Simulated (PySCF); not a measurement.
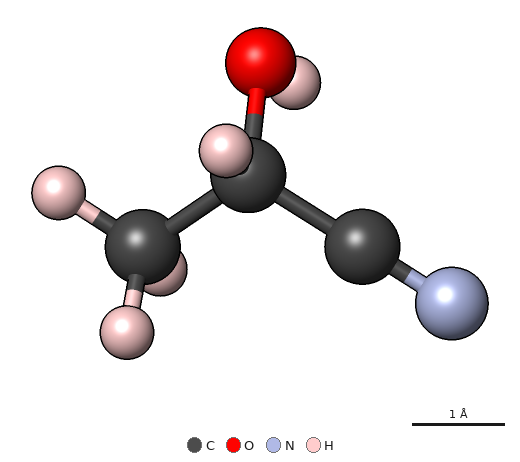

This is the input geometry for a relaxation of C3H5NO. A ball-and-stick model, seen at a tilt.

The start comes from MMFF94s.

Level of theory: PBE0-D3(BJ)/def2-SVP geometry optimisation, gas phase (PySCF 2.14.0, density-fitted response routines).

```xyz
10

C    -1.0765   -0.0138   -0.2208
C     0.2564    0.0506    0.5105
O     0.7870    1.3743    0.3699
C     1.1955   -0.9629   -0.0081
N     1.9298   -1.7514   -0.4410
H    -0.9516    0.1936   -1.2901
H    -1.7639    0.7450    0.1687
H    -1.5452   -0.9978   -0.1153
H     0.0903   -0.1159    1.5798
H     1.0783    1.4784   -0.5536
```

Question: What does the optimiser find from here?

Answer: H10 moves most after the best rigid fit: 0.11 Å. Largest moves by element: H 0.11 Å, O 0.08 Å, C 0.04 Å, N 0.03 Å. Near-neighbour distances that change, for instance: C2–O3 1.433 → 1.398 Å, O3–H10 0.974 → 0.965 Å, C1–H6 1.096 → 1.101 Å, C1–H8 1.095 → 1.100 Å. Bond angles that change, for instance: C1–C2–O3 108.4° → 113.2°, C4–C2–H9 109.6° → 106.5°, H6–C1–H7 106.7° → 108.8°. After 7 geometry steps the energy has fallen by 1.40 kcal/mol.

The structure at the end:

```xyz
10

C    -1.0777   -0.0132   -0.2364
C     0.2625    0.0739    0.4825
O     0.8478    1.3412    0.4046
C     1.1847   -0.9740   -0.0074
N     1.9131   -1.7705   -0.4238
H    -0.9485    0.1472   -1.3181
H    -1.7471    0.7633    0.1590
H    -1.5453   -0.9979   -0.0929
H     0.1111   -0.1197    1.5574
H     0.9994    1.5496   -0.5250
```

After the run, drawn alike:

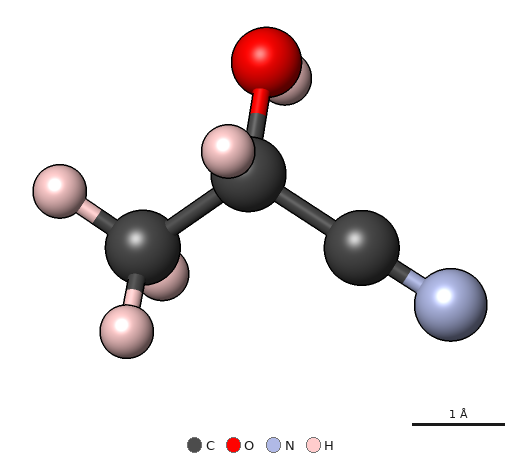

The PBE0-D3(BJ)/def2-SVP geometry optimisation behind this (10 atoms in its input) needed 21 s of wall time on one thread of Arm Neoverse V1, with a peak memory of 0.38 GiB. The host was shared with other jobs.
